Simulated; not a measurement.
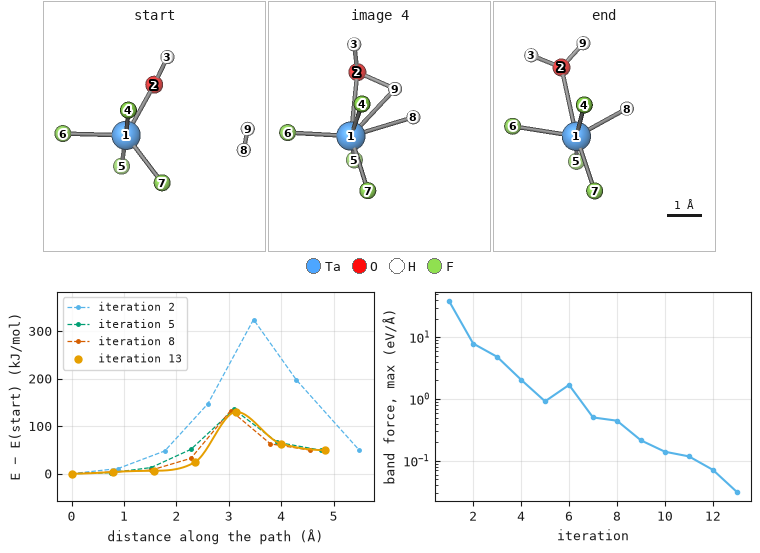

A nudged-elastic-band calculation for TaH₃OF₄, made up at the start of TaHOF$_{4}$ and H2. Images are numbered from 0 (start) to 6 (end). The plot follows the band through its iterations. A ball-and-stick model, seen face on.

All numbers below come from RKS B3LYP-D4/def2-SVP. Set-up: 5 movable images; climbing image; force threshold 0.05 eV/Å; iteration limit 60; starting path through a guess of the saddle point.

Q: Did the band converge, and can the barrier be trusted?

A: The result is final at these settings. The band converged in 13 iterations. The largest component of the band force went from 38 to 0.031 eV/Å. The climbing image converged on the top of the path. Its vibrational analysis gives one imaginary mode (1243i cm⁻¹), as a transition state must have. The first iteration put the highest image at 853.8 kJ/mol. Forward barrier 130.1 kJ/mol, backward barrier 80.5 kJ/mol, with image 4 at the top; the reaction energy is +49.6 kJ/mol.

Limits of the set-up: the start holds two separate molecules, 2.7 Å apart at their closest, whose relative position is a soft coordinate.

The run took 2.6 min on 4 threads of Arm Neoverse V1, on a shared host, peak memory 0.3 GiB.
